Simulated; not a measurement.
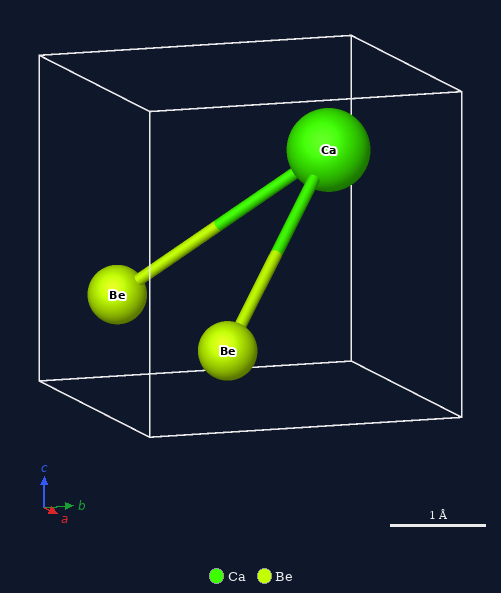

Phonons of crystalline CaBe (a generated structure), space group Pm-3m (No. 221), at the zone centre. Style: ball-and-stick. Shown: the cell of the calculation, slightly off an axis.

Method: DFT PBEsol, scalar-relativistic, plane waves, PAW. (plane-wave cutoff 420 eV; k-point mesh 12 × 12 × 12; occupations fermi dirac; smearing width 0.15 eV; no spin polarisation)

The frequencies depend somewhat on the k-mesh and the smearing.

Q: List the optical modes.

A: The calculation's cell holds 2 atoms, so there are 3 optical modes, in 1 level. The optical modes span T₁u. No level is unstable.

| level | symmetry | frequency (cm⁻¹) | activity |
| --- | --- | --- | --- |
| 1 | T₁u | 341 | infrared-active |

The crystal is a metal, so free carriers screen the infrared response.

The modes drawn as arrows (one member of each degenerate set):

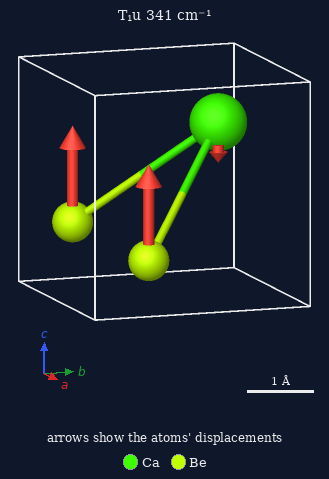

Run time: the PBEsol phonon run behind this took 43 s on one thread (processor not recorded). The program was a development build.
